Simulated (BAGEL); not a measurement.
# C4H4F+ (SMILES Cc1[cH+]c1F) at PBE0/def2-SVP (density fitting with qzvpp-jkfit)

What is the energy change on altering one bond length of C4H4F+ at PBE0/def2-SVP (density fitting with qzvpp-jkfit)? 

The calculation is run with BAGEL 1.2.2.

1 further run of the same task is left out (set aside as unsound or not needed).

## 1. The system as given

C4H4F+: 9 atoms, total charge +1, spin state singlet. As SMILES, `Cc1[cH+]c1F`. Geometry: relaxed at GFN2-xTB.

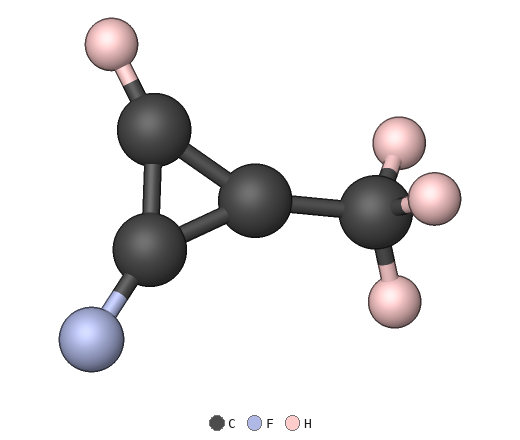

The structure, seen from a chosen angle (carbon dark grey, fluorine light blue, hydrogen pink).

## 2. A single-point energy at PBE0/def2-SVP (density fitting with qzvpp-jkfit)

Input file calc.json:

```json
{ "bagel" : [

{
  "title" : "molecule",
  "basis" : "svp",
  "df_basis" : "qzvpp-jkfit",
  "angstrom" : true,
  "geometry" : [
    { "atom" : "C", "xyz" : [   -0.840770,   -0.622320,   -0.835870 ] },
    { "atom" : "C", "xyz" : [    0.058970,    0.022870,    0.062520 ] },
    { "atom" : "C", "xyz" : [    0.540840,    0.235220,    1.362490 ] },
    { "atom" : "C", "xyz" : [    1.109770,    0.907920,    0.316920 ] },
    { "atom" : "F", "xyz" : [    1.972280,    1.731870,   -0.104190 ] },
    { "atom" : "H", "xyz" : [   -1.743260,   -0.001290,   -0.920930 ] },
    { "atom" : "H", "xyz" : [   -0.426060,   -0.703660,   -1.842110 ] },
    { "atom" : "H", "xyz" : [   -1.169070,   -1.589210,   -0.449960 ] },
    { "atom" : "H", "xyz" : [    0.497300,    0.018600,    2.411130 ] }
  ]
},
{ "title" : "ks", "xc_func" : "pbe0", "charge" : 1 },
{ "title" : "print", "file" : "orbitals.molden", "orbitals" : true }

]}
```

Command:

```sh
$ BAGEL_NUM_THREADS=1 BAGEL calc.json > calc.out
```

Standard output:

```text
* using 1 threads per process

  ===============================================================
  ===============================================================

  *** Geometry ***

  { "atom" : "C", "xyz" : [     -1.588825,     -1.176014,     -1.579565 ] },
  { "atom" : "C", "xyz" : [      0.111437,      0.043218,      0.118146 ] },
  { "atom" : "C", "xyz" : [      1.022039,      0.444501,      2.574733 ] },
  { "atom" : "C", "xyz" : [      2.097161,      1.715720,      0.598892 ] },
  { "atom" : "F", "xyz" : [      3.727069,      3.272760,     -0.196891 ] },
  { "atom" : "H", "xyz" : [     -3.294284,     -0.002438,     -1.740305 ] },
  { "atom" : "H", "xyz" : [     -0.805137,     -1.329725,     -3.481083 ] },
  { "atom" : "H", "xyz" : [     -2.209222,     -3.003172,     -0.850301 ] },
  { "atom" : "H", "xyz" : [      0.939761,      0.035149,      4.556375 ] },

  Number of auxiliary basis functions:      449

  Since a DF basis is specified, we compute 2- and 3-index integrals:
    o Being stored without compression. Storage requirement is 0.029 GB

  Number of basis functions:       90
  Number of electrons      :       37

    * METHOD: MOLECULE                             0.17

  *** Kohn-Sham DFT ***

    * Removing 16719 points whose weight is below 1.00e-10
    * Grid points: 117435

  === Nuclear Repulsion ===
   152.8288977376

       - DIIS with orbital gradients will be used.

  === KS iteration (pbe0 / svp) ===
      0       -214.31521955          0.13711041           0.31
      1       -162.77655098          0.15289617           0.30
      2       -193.43545209          0.20741520           0.30
      3       -230.91309168          0.12006708           0.30
      4       -246.90111435          0.08908322           0.30
      5       -253.23488505          0.03238892           0.30
      6       -253.53650153          0.02350061           0.31
      7       -253.80739159          0.00599564           0.30
      8       -253.81499082          0.00481484           0.31
      9       -253.82541876          0.00154920           0.31
     10       -253.82665053          0.00029157           0.30
     11       -253.82668756          0.00012185           0.30
     12       -253.82669362          0.00004895           0.31
     13       -253.82669464          0.00000772           0.31
     14       -253.82669466          0.00000295           0.31
     15       -253.82669466          0.00000158           0.30
     16       -253.82669467          0.00000056           0.31
     17       -253.82669467          0.00000022           0.30
     18       -253.82669467          0.00000005           0.30
     19       -253.82669467          0.00000002           0.30
     20       -253.82669467          0.00000001           0.30
    * SCF iteration converged.

    * Permanent dipole moment:
           (    0.736369,     0.645090,    -0.492814) a.u.

    * METHOD: KS                                   6.96

    * METHOD: PRINT                                0.01

  ===============================================================
```

Run time: 7.5 s. Hardware: 1 thread of Arm Neoverse V2, shared host; peak memory 0.47 GiB.

## 3. The distorted shape, same level

Input file input.json:

```json
{ "bagel": [

{
  "title": "molecule",
  "basis": "svp",
  "df_basis": "qzvpp-jkfit",
  "angstrom": "true",
  "geometry": [
    { "atom": "C", "xyz": [      -1.048134,      -0.581648,      -0.332728 ] },
    { "atom": "C", "xyz": [      -0.148394,       0.063542,       0.565662 ] },
    { "atom": "C", "xyz": [       0.333476,       0.275892,       1.865632 ] },
    { "atom": "C", "xyz": [       0.902406,       0.948592,       0.820062 ] },
    { "atom": "F", "xyz": [       1.764916,       1.772542,       0.398952 ] },
    { "atom": "H", "xyz": [      -1.950624,       0.039382,      -0.417788 ] },
    { "atom": "H", "xyz": [      -0.426060,      -0.703660,      -1.842110 ] },
    { "atom": "H", "xyz": [      -1.376434,      -1.548538,       0.053182 ] },
    { "atom": "H", "xyz": [       0.289936,       0.059272,       2.914272 ] }
  ]
},

{
  "title": "ks",
  "xc_func": "pbe0",
  "charge": 1
},

{
  "title": "print",
  "file": "orbitals.molden",
  "orbitals": "true"
}

]}
```

Command:

```sh
$ BAGEL_NUM_THREADS=1 BAGEL input.json > input.out
```

Standard output:

```text
* using 1 threads per process

  ===============================================================
  ===============================================================

  *** Geometry ***

  { "atom" : "C", "xyz" : [     -1.980686,     -1.099155,     -0.628765 ] },
  { "atom" : "C", "xyz" : [     -0.280424,      0.120077,      1.068946 ] },
  { "atom" : "C", "xyz" : [      0.630178,      0.521360,      3.525534 ] },
  { "atom" : "C", "xyz" : [      1.705300,      1.792579,      1.549693 ] },
  { "atom" : "F", "xyz" : [      3.335208,      3.349619,      0.753910 ] },
  { "atom" : "H", "xyz" : [     -3.686145,      0.074421,     -0.789505 ] },
  { "atom" : "H", "xyz" : [     -0.805137,     -1.329725,     -3.481083 ] },
  { "atom" : "H", "xyz" : [     -2.601083,     -2.926313,      0.100499 ] },
  { "atom" : "H", "xyz" : [      0.547900,      0.112008,      5.507176 ] },

  Number of auxiliary basis functions:      449

  Since a DF basis is specified, we compute 2- and 3-index integrals:
    o Being stored without compression. Storage requirement is 0.029 GB

  Number of basis functions:       90
  Number of electrons      :       37

    * METHOD: MOLECULE                             0.18

  *** Kohn-Sham DFT ***

    * Removing 16105 points whose weight is below 1.00e-10
    * Grid points: 118049

  === Nuclear Repulsion ===
   151.2165177578

       - DIIS with orbital gradients will be used.

  === KS iteration (pbe0 / svp) ===
      0       -214.81165098          0.13597941           0.31
      1       -164.90049218          0.14927864           0.30
      2       -194.43347616          0.20672250           0.30
      3       -231.06636423          0.12010981           0.31
      4       -244.13008478          0.08133646           0.31
      5       -253.36595275          0.02609418           0.30
      6       -253.43202645          0.02578427           0.30
      7       -253.73442638          0.00527985           0.30
      8       -253.74103680          0.00405664           0.29
      9       -253.74865426          0.00160285           0.29
     10       -253.74999122          0.00025036           0.30
     11       -253.75002848          0.00006897           0.30
     12       -253.75002996          0.00005093           0.30
     13       -253.75003118          0.00001386           0.30
     14       -253.75003125          0.00000615           0.30
     15       -253.75003127          0.00000212           0.30
     16       -253.75003127          0.00000130           0.30
     17       -253.75003127          0.00000020           0.30
     18       -253.75003127          0.00000009           0.30
     19       -253.75003127          0.00000003           0.30
     20       -253.75003127          0.00000001           0.30
     21       -253.75003127          0.00000001           0.30
    * SCF iteration converged.

    * Permanent dipole moment:
           (    0.713330,     0.662940,    -0.394997) a.u.

    * METHOD: KS                                   7.18

    * METHOD: PRINT                                0.01

  ===============================================================
```

Run time: 7.8 s. Hardware: 1 thread of Arm Neoverse V2, shared host; peak memory 0.47 GiB.

## 4. Results

At PBE0/def2-SVP (density fitting with qzvpp-jkfit):

| quantity | value |
| --- | --- |
| first shape: total energy | -253.82669 Eh |
| first shape: HOMO energy | -15.98 eV |
| first shape: LUMO energy | -7.42 eV |
| first shape: HOMO–LUMO gap | 8.55 eV |
| distorted shape: total energy | -253.75003 Eh |
| distorted shape: HOMO energy | -14.63 eV |
| distorted shape: LUMO energy | -7.50 eV |
| distorted shape: HOMO–LUMO gap | 7.14 eV |
| energy change with the C1–H7 bond stretched from 1.091 to 1.637 Å | 2.086 eV |

In words: With the C1–H7 bond stretched from 1.091 to 1.637 Å the energy rises by 2.09 eV (48 kcal/mol). The first shape isn't relaxed at this level, so the change isn't measured from a minimum.
